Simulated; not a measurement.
# Ti3NbAl12 (Ti on 75 % of the Nb sites, one arrangement): spectral function in the small cell's zone

Wanted: the spectral function A(k,E) of Ti3NbAl12 (Ti on 75 % of the Nb sites, one arrangement) along the parent's path.

Program: an electronic-structure code. Level of theory: DFT, PBE, plane-wave PAW, default files, scalar-relativistic. Results are calculated unless marked as measured.

The structure was built from a prototype and need not be the compound's stable phase.

**1. The starting structure**

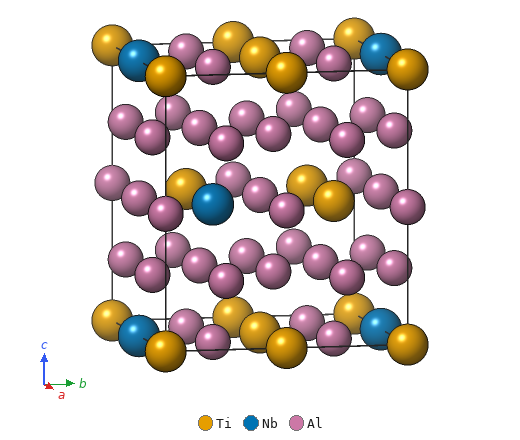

Start, viewed slightly off an axis; titanium orange, niobium blue, aluminium pink. Some periodic images of atoms are drawn too.

**2. Relaxation**

Atoms near a foreign or missing neighbour move off the ideal sites, so they are relaxed first.

File input.yaml:

```yaml
crystal:
  lattice:
    - [7.6503032366, 0.0, 0.0]
    - [0.0, 7.6503032366, 0.0]
    - [0.0, 0.0, 8.5672283689]
  atoms:
    - { symbol: Ti, position: [0.0, 0.0, 0.0] }
    - { symbol: Nb, position: [0.5, 0.0, 0.0] }
    - { symbol: Ti, position: [0.0, 0.5, 0.0] }
    - { symbol: Ti, position: [0.25, 0.25, 0.5] }
    - { symbol: Ti, position: [0.5, 0.5, 0.0] }
    - { symbol: Nb, position: [0.75, 0.25, 0.5] }
    - { symbol: Ti, position: [0.25, 0.75, 0.5] }
    - { symbol: Ti, position: [0.75, 0.75, 0.5] }
    - { symbol: Al, position: [0.25, 0.0, 0.25] }
    - { symbol: Al, position: [0.75, 0.0, 0.25] }
    - { symbol: Al, position: [0.25, 0.5, 0.25] }
    - { symbol: Al, position: [0.5, 0.25, 0.75] }
    - { symbol: Al, position: [0.75, 0.5, 0.25] }
    - { symbol: Al, position: [0.0, 0.25, 0.75] }
    - { symbol: Al, position: [0.5, 0.75, 0.75] }
    - { symbol: Al, position: [0.0, 0.75, 0.75] }
    - { symbol: Al, position: [0.0, 0.25, 0.25] }
    - { symbol: Al, position: [0.5, 0.25, 0.25] }
    - { symbol: Al, position: [0.0, 0.75, 0.25] }
    - { symbol: Al, position: [0.25, 0.5, 0.75] }
    - { symbol: Al, position: [0.5, 0.75, 0.25] }
    - { symbol: Al, position: [0.75, 0.5, 0.75] }
    - { symbol: Al, position: [0.25, 0.0, 0.75] }
    - { symbol: Al, position: [0.75, 0.0, 0.75] }
    - { symbol: Al, position: [0.0, 0.0, 0.5] }
    - { symbol: Al, position: [0.5, 0.0, 0.5] }
    - { symbol: Al, position: [0.0, 0.5, 0.5] }
    - { symbol: Al, position: [0.25, 0.25, 0.0] }
    - { symbol: Al, position: [0.5, 0.5, 0.5] }
    - { symbol: Al, position: [0.75, 0.25, 0.0] }
    - { symbol: Al, position: [0.25, 0.75, 0.0] }
    - { symbol: Al, position: [0.75, 0.75, 0.0] }
kpoints:
  mp_grid: { grid: [4, 4, 4] }
scf:
  occupations: { method: fermi_dirac, width: 0.05 }
  n_extra_bands: 32
hamiltonian:
  xc: pbe
  pseudopotentials: { kind: paw }
output:
  forces: true
relax:
  f_tol: 0.04
  max_steps: 40
```

On the command line:

```bash
$ dft run input.yaml --threads 8 --pin off --max-ram 12288MiB --backend cpu --events-out ev --progress --plain --runs-dir out
```

Numbers of over 12 decimals in the logs are rounded to 6 here.

The program printed:

```text
scf.n_extra_bands = 32 over 85 filled bands (N_el = 170.0): the run solves 117 bands
Engine: dft, x86_64-unknown-linux-gnu
Pseudopotentials: kind: paw
Pseudopotential: Ti, paw, valence charge 12, recommended cutoff 420 eV (normal), Ti.paw
Pseudopotential: Nb, paw, valence charge 13, recommended cutoff 420 eV (normal), Nb.paw
Pseudopotential: Al, paw, valence charge 3, recommended cutoff 420 eV (normal), Al.paw
Functional definition: PBE
  parameter kappa = 0.804
  parameter beta = 0.066725
  exchange = pbe_x(kappa = kappa, mu = beta*pi^2/3)
  correlation = pbe_c(beta = beta)
Crystal: 32 atoms, lattice volume = 501.415 Å³
Basis set: ecut = 420 eV, 9729 PW (Γ), exchange–correlation on 108×108×120 points (8 copies of the dense FFT grid, shifted against one another)
Bands: 117, of which v1, the nominal top of the filled ones, is band 85 counted from 1 (84 counted from 0)
Symmetry: 8 space group operations
Space group: Cmcm (ITA 63), of the structure as read, at distance tolerance 7.9e-5 Å
k-points: 21 of 64
Non-local potential: Ti, projectors of the file, l = 0: 3, l = 1: 2, l = 2: 3, l = 3: 1
Non-local potential: Nb, projectors of the file, l = 0: 3, l = 1: 2, l = 2: 2, l = 3: 1
Non-local potential: Al, projectors of the file, l = 0: 2, l = 1: 2, l = 2: 1
PAW form: soft (Blöchl's): semilocal exchange-correlation on the pseudo side does not see the compensation charge
PAW one-centre angular grid: Ti, 590 points (default); XC on 64 Gauss nodes
PAW one-centre angular grid: Nb, 590 points (default); XC on 64 Gauss nodes
PAW one-centre angular grid: Al, 110 points (default); XC on 64 Gauss nodes
Initial density: superposition of atomic densities (neutral atoms: chi_scale 0, normalization atom), corrected by the library's trained network
Initial wavefunctions: pseudopotential atomic-orbital guess
Functional: x = pbe(κ = 0.804, μ = 0.219515), c = pbe(β = 0.066725)
SCF iter   1: F=—  HF=-37015.541030 eV  |F-HF|=—  |Δ(HF+E_count)|=         —  Δρ=3.04e-3  dr2=5.68e-2  ethr=1.77e-3  ⟨swp⟩=6.9  Hψ=11287  notcnv=0  defer=58
preconditioner: auto → Kerker (q_TF=auto, 2.278 Å⁻¹)  [metal: Δε(μ)=0.021 eV  Ē_g=5.469 eV  σ=0.050 eV  W_gap=0.10  n_scr=90 (ndim 8)  ℏωp=17.1 eV  f_vac=0.000  D(μ)=9.73/eV (n_scr^D=64)]
SCF iter   2: F=—  HF=-37015.536684 eV  |F-HF|=—  |Δ(HF+E_count)|=   4.35e-3  Δρ=1.64e-3  dr2=1.60e-2  ethr=3.34e-5  ⟨swp⟩=1.4  Hψ=2867  notcnv=0  defer=158
SCF iter   3: F=—  HF=-37015.535424 eV  |F-HF|=—  |Δ(HF+E_count)|=   1.26e-3  Δρ=2.76e-4  dr2=4.88e-4  ethr=9.42e-6  ⟨swp⟩=2.0  Hψ=2817  notcnv=0  defer=158
iter 4 did not close the SCF: its close was put off for the readings that it lacked (scf_convergence_deferred on its scf_iter line)
SCF iter   4: F=-37015.535307 eV  HF=-37015.535333 eV  |F-HF|=2.55e-5  |Δ(HF+E_count)|=   9.14e-5  Δρ=6.87e-5  dr2=3.29e-5  ethr=2.87e-7  ⟨swp⟩=2.0  Hψ=3124  notcnv=0  defer=158
iter 5 did not close the SCF: its close was put off for the readings that it lacked (scf_convergence_deferred on its scf_iter line)
SCF iter   5: F=-37015.535326 eV  HF=-37015.535326 eV  |F-HF|=4.87e-7  |Δ(HF+E_count)|=   6.46e-6  Δρ=1.54e-5  dr2=1.11e-6  ethr=1.94e-8  ⟨swp⟩=2.5  Hψ=3608  notcnv=0  defer=158
SCF iter   6: F=-37015.535326 eV  HF=-37015.535326 eV  |F-HF|=2.59e-8  |Δ(HF+E_count)|=   8.94e-8  Δρ=3.25e-6  dr2=5.92e-8  ethr=6.53e-10  ⟨swp⟩=1.0  Hψ=5732  notcnv=0
SCF 1 converged in 6 iterations: F = -37015.535326 eV  dr2 = 5.92e-8
  greatest PAW one-centre occupation: 0.999 electrons in one spin orbital (limit 2), on the Ti atom at site 6 (counted from 0), in its partial waves of l = 0
relax step   1: F+E_penalty+E_count = -37015.53532628 eV  Δ(F+E_penalty+E_count) = +0.000e0 eV  max|allowed force component| = 1.213e-1 eV/Å  Δτ_max = 0.0000 Å  (6 SCF iters, dr2 threshold 4.00e-5 eV, accepted)
Initial density: handed on by an earlier stage of this run
Initial wavefunctions: those handed on with the density
iter 1 solved again at ethr=1.19e-4 eV; its pass at ethr=3.10e-3 eV (dr2=2.03e-1 eV) is discarded
SCF iter   1: F=—  HF=-37015.557673 eV  |F-HF|=—  |Δ(HF+E_count)|=         —  Δρ=3.07e-3  dr2=2.04e-1  ethr=1.19e-4  ⟨swp⟩=1.0  Hψ=6218  notcnv=0  defer=298
preconditioner: auto → Kerker (q_TF=auto, 2.278 Å⁻¹)  [metal: Δε(μ)=0.018 eV  Ē_g=5.450 eV  σ=0.050 eV  W_gap=0.09  n_scr=90 (ndim 8)  ℏωp=17.1 eV  f_vac=0.000  D(μ)=9.87/eV (n_scr^D=64)]
SCF iter   2: F=—  HF=-37015.547071 eV  |F-HF|=—  |Δ(HF+E_count)|=   1.06e-2  Δρ=1.53e-3  dr2=5.63e-2  ethr=1.19e-4  ⟨swp⟩=1.0  Hψ=2155  notcnv=0  defer=298
SCF iter   3: F=—  HF=-37015.542932 eV  |F-HF|=—  |Δ(HF+E_count)|=   4.14e-3  Δρ=1.60e-4  dr2=3.67e-4  ethr=3.31e-5  ⟨swp⟩=1.8  Hψ=2296  notcnv=0  defer=298
SCF iter   4: F=—  HF=-37015.542929 eV  |F-HF|=—  |Δ(HF+E_count)|=   3.32e-6  Δρ=3.55e-5  dr2=1.04e-5  ethr=2.16e-7  ⟨swp⟩=2.3  Hψ=3140  notcnv=0  defer=298
SCF iter   5: F=—  HF=-37015.543416 eV  |F-HF|=—  |Δ(HF+E_count)|=   4.87e-4  Δρ=1.18e-5  dr2=1.01e-6  ethr=6.09e-9  ⟨swp⟩=2.3  Hψ=3624  notcnv=0  defer=298
SCF iter   6: F=-37015.543416 eV  HF=-37015.543416 eV  |F-HF|=2.26e-8  |Δ(HF+E_count)|=   1.85e-7  Δρ=2.34e-6  dr2=3.61e-8  ethr=5.88e-11  ⟨swp⟩=4.0  Hψ=6793  notcnv=0
SCF 2 converged in 6 iterations: F = -37015.543416 eV  dr2 = 3.61e-8
relax step   2: F+E_penalty+E_count = -37015.54341617 eV  Δ(F+E_penalty+E_count) = -8.090e-3 eV  max|allowed force component| = 7.530e-2 eV/Å  Δτ_max = 0.0237 Å  (6 SCF iters, accepted)
SCF iter   1: F=—  HF=-37015.551450 eV  |F-HF|=—  |Δ(HF+E_count)|=         —  Δρ=1.23e-3  dr2=3.29e-2  ethr=1.98e-4  ⟨swp⟩=2.4  Hψ=3507  notcnv=0  defer=306
preconditioner: auto → Kerker (q_TF=auto, 2.278 Å⁻¹)  [metal: Δε(μ)=0.022 eV  Ē_g=5.457 eV  σ=0.050 eV  W_gap=0.11  n_scr=90 (ndim 8)  ℏωp=17.1 eV  f_vac=0.000  D(μ)=9.89/eV (n_scr^D=64)]
SCF iter   2: F=—  HF=-37015.550000 eV  |F-HF|=—  |Δ(HF+E_count)|=   1.45e-3  Δρ=6.14e-4  dr2=9.17e-3  ethr=1.94e-5  ⟨swp⟩=1.0  Hψ=2839  notcnv=0  defer=302
SCF iter   3: F=—  HF=-37015.549319 eV  |F-HF|=—  |Δ(HF+E_count)|=   6.81e-4  Δρ=6.65e-5  dr2=6.44e-5  ethr=5.40e-6  ⟨swp⟩=1.9  Hψ=2290  notcnv=0  defer=302
SCF iter   4: F=—  HF=-37015.549831 eV  |F-HF|=—  |Δ(HF+E_count)|=   5.13e-4  Δρ=1.43e-5  dr2=2.10e-6  ethr=3.79e-8  ⟨swp⟩=2.4  Hψ=3120  notcnv=0  defer=302
SCF iter   5: F=—  HF=-37015.549831 eV  |F-HF|=—  |Δ(HF+E_count)|=   4.53e-7  Δρ=4.66e-6  dr2=1.55e-7  ethr=1.23e-9  ⟨swp⟩=2.1  Hψ=3149  notcnv=0  defer=302
SCF iter   6: F=-37015.549831 eV  HF=-37015.549831 eV  |F-HF|=2.94e-9  |Δ(HF+E_count)|=   2.65e-8  Δρ=9.79e-7  dr2=4.85e-9  ethr=5.88e-11  ⟨swp⟩=3.7  Hψ=6194  notcnv=0
SCF 3 converged in 6 iterations: F = -37015.549831 eV  dr2 = 4.85e-9
relax step   3: F+E_penalty+E_count = -37015.54983090 eV  Δ(F+E_penalty+E_count) = -6.415e-3 eV  max|allowed force component| = 8.238e-3 eV/Å  Δτ_max = 0.0094 Å  (6 SCF iters, accepted)
SCF converged after 6 iterations
Free energy (F): -37015.549831 eV
Harris-Foulkes:  -37015.549831 eV  (|F-HF|=2.94e-9)
Internal energy: -37015.466775 eV  (E = F + TS)
E sigma→0 (E₀):  -37015.508303 eV
Entropy (-TS):   -0.083056 eV (-2.595 meV/atom)
Fermi energy:    10.122951 eV
--- Per-component energies (eV) ---
  E_band       = -1092.454739
  E_kinetic    = 2999.750336
  E_local      = -9354.498077  (includes V_loc(G=0)·N_el)
  E_nonlocal   = 545.768457
  E_hartree    = 3962.725122
  E_xc         = -1903.493988
  E_vxc        = -1871.086918  (∫ρ·V_xc dr)
  E_paw        = -23657.531904  (= ΣΔE_a)
  E_vpaw       = -1337.836108  (= ΣTr[D̂ρ^β])
  E_aug_tail   = 0.000686  (compensation charges beyond the density's cutoff)
  E_ewald      = -9608.187407
  E_smearing   = -0.083056  (= −TS)
  E_closure    = -0.000000  (closes the sum)
  Σ components = -37015.549831   (vs F -37015.549831, Δ=0.00e0)
--- Forces (eV/Å), atoms counted from 1 ---
  atom   1  Ti    -0.00137704    -0.00125367     0.00000000
  atom   2  Nb    -0.00823822    -0.00823822     0.00000000
  atom   3  Ti    -0.00252717    -0.00252717     0.00000000
  atom   4  Ti     0.00137704     0.00125367     0.00000000
  atom   5  Ti    -0.00125367    -0.00137704     0.00000000
  atom   6  Nb     0.00823822     0.00823822     0.00000000
  atom   7  Ti     0.00252717     0.00252717     0.00000000
  atom   8  Ti     0.00125367     0.00137704     0.00000000
  atom   9  Al     0.00104672     0.00269557    -0.00129882
  atom  10  Al     0.00052171    -0.00052171    -0.00000000
  atom  11  Al     0.00221177    -0.00221177     0.00000000
  atom  12  Al    -0.00052171     0.00052171    -0.00000000
  atom  13  Al    -0.00269557    -0.00104672     0.00129882
  atom  14  Al    -0.00104672    -0.00269557    -0.00129882
  atom  15  Al     0.00269557     0.00104672     0.00129882
  atom  16  Al    -0.00221177     0.00221177     0.00000000
  atom  17  Al    -0.00104672    -0.00269557     0.00129882
  atom  18  Al    -0.00052171     0.00052171     0.00000000
  atom  19  Al    -0.00221177     0.00221177     0.00000000
  atom  20  Al     0.00221177    -0.00221177     0.00000000
  atom  21  Al     0.00269557     0.00104672    -0.00129882
  atom  22  Al    -0.00269557    -0.00104672    -0.00129882
  atom  23  Al     0.00104672     0.00269557     0.00129882
  atom  24  Al     0.00052171    -0.00052171     0.00000000
  atom  25  Al    -0.00189489     0.00007683     0.00000000
  atom  26  Al    -0.00087316    -0.00087316     0.00000000
  atom  27  Al    -0.00168723    -0.00168723     0.00000000
  atom  28  Al     0.00189489    -0.00007683     0.00000000
  atom  29  Al     0.00007683    -0.00189489     0.00000000
  atom  30  Al     0.00087316     0.00087316     0.00000000
  atom  31  Al     0.00168723     0.00168723     0.00000000
  atom  32  Al    -0.00007683     0.00189489     0.00000000
  max |Σ_I F_I| component: 1.30e-18 eV/Å
--- Relaxed structure (3 steps of the walk, 3 accepted, 0 SCFs on fresh bases) ---
  F+E_penalty+E_count = -37015.54983090 eV   max|allowed force component| = 8.238e-3 eV/Å
  atoms:
    - { symbol: Ti, position: [0.000299005, -0.000468352, 0] }
    - { symbol: Nb, position: [0.499654, -0.000346275, 0] }
    - { symbol: Ti, position: [0.000415392, 0.500415, 0] }
    - { symbol: Ti, position: [0.249701, 0.250468, 0.500000] }
    - { symbol: Ti, position: [0.499532, 0.500299, 0] }
    - { symbol: Nb, position: [0.750346, 0.250346, 0.500000] }
    - { symbol: Ti, position: [0.249585, 0.749585, 0.500000] }
    - { symbol: Ti, position: [0.750468, 0.749701, 0.500000] }
    - { symbol: Al, position: [0.249751, 0.000225126, 0.251136] }
    - { symbol: Al, position: [0.750352, -0.000351853, 0.250000] }
    - { symbol: Al, position: [0.250220, 0.499780, 0.250000] }
    - { symbol: Al, position: [0.499648, 0.250352, 0.75] }
    - { symbol: Al, position: [0.749775, 0.500249, 0.248864] }
    - { symbol: Al, position: [0.000248853, 0.249775, 0.751136] }
    - { symbol: Al, position: [0.500225, 0.749751, 0.748864] }
    - { symbol: Al, position: [-0.000220362, 0.750220, 0.75] }
    - { symbol: Al, position: [0.000248853, 0.249775, 0.248864] }
    - { symbol: Al, position: [0.499648, 0.250352, 0.250000] }
    - { symbol: Al, position: [-0.000220362, 0.750220, 0.250000] }
    - { symbol: Al, position: [0.250220, 0.499780, 0.75] }
    - { symbol: Al, position: [0.500225, 0.749751, 0.251136] }
    - { symbol: Al, position: [0.749775, 0.500249, 0.751136] }
    - { symbol: Al, position: [0.249751, 0.000225126, 0.748864] }
    - { symbol: Al, position: [0.750352, -0.000351853, 0.75] }
    - { symbol: Al, position: [0.00129467, -0.00119456, 0.500000] }
    - { symbol: Al, position: [0.498776, -0.00122428, 0.500000] }
    - { symbol: Al, position: [0.00131918, 0.501319, 0.500000] }
    - { symbol: Al, position: [0.248705, 0.251195, 0] }
    - { symbol: Al, position: [0.498805, 0.501295, 0.500000] }
    - { symbol: Al, position: [0.751224, 0.251224, 0] }
    - { symbol: Al, position: [0.248681, 0.748681, 0] }
    - { symbol: Al, position: [0.751195, 0.748705, 0] }
```

Elapsed: 24 s, on 8 threads of Intel Xeon at 2.80GHz (Skylake/Cascade Lake), shared host; peak memory 3.3 GiB.

Step by step:

| step | energy less that of the first step (eV) | largest force component (eV/Å) |
| --- | --- | --- |
| 1 | 0.0000 | 0.1213 |
| 2 | -0.0081 | 0.0753 |
| 3 | -0.0145 | 0.0082 |

The run keeps the 8 symmetry operations that it works with, so distortions that break them were not tested.

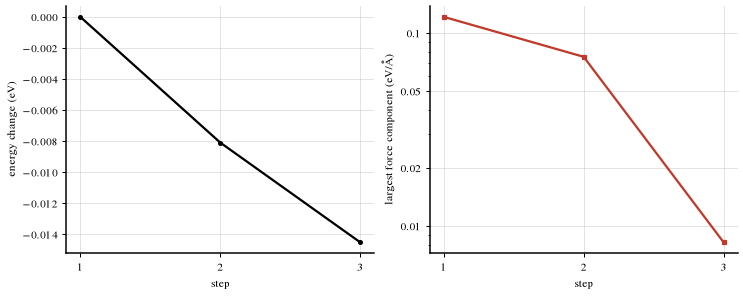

Energy and largest force along the relaxation.

The atoms that moved most (Å):

| atom | dx | dy | dz | length |
| --- | --- | --- | --- | --- |
| Al31 | -0.010 | -0.010 | 0.000 | 0.014 |
| Al27 | 0.010 | 0.010 | 0.000 | 0.014 |
| Al29 | -0.009 | 0.010 | 0.000 | 0.013 |
| Al32 | 0.009 | -0.010 | 0.000 | 0.013 |
| Al28 | -0.010 | 0.009 | 0.000 | 0.013 |
| Al25 | 0.010 | -0.009 | 0.000 | 0.013 |
| Al30 | 0.009 | 0.009 | 0.000 | 0.013 |
| Al26 | -0.009 | -0.009 | 0.000 | 0.013 |

Numbers from this step:

| Property | Result |
| --- | --- |
| free energy | -37015.5498 eV |
| energy at zero smearing | -37015.5083 eV |
| smearing term TS | 0.08306 eV |
| Fermi energy | 10.12 eV |
| symmetry operations | 8 |

The relaxation ends 0.5 meV an atom lower, with a largest force component of 0.0082 eV/Å.

(Continued in part 2 of 3.)

[Logs are printed without paths, hosts, clocks, repeated set-up lines and the standing remarks that a program may print on its own settings, such as how far it seeks lower states.]

[Hosts, paths, dates, database ids (printed as entryN), source tags and the programs' standing remarks are cut or masked in the printed files.]

[Maps of the electrostatic potential energy from the program leave out the sawtooth potential of an applied field or a dipole correction, so their vacuum need not be flat; work functions include it.]
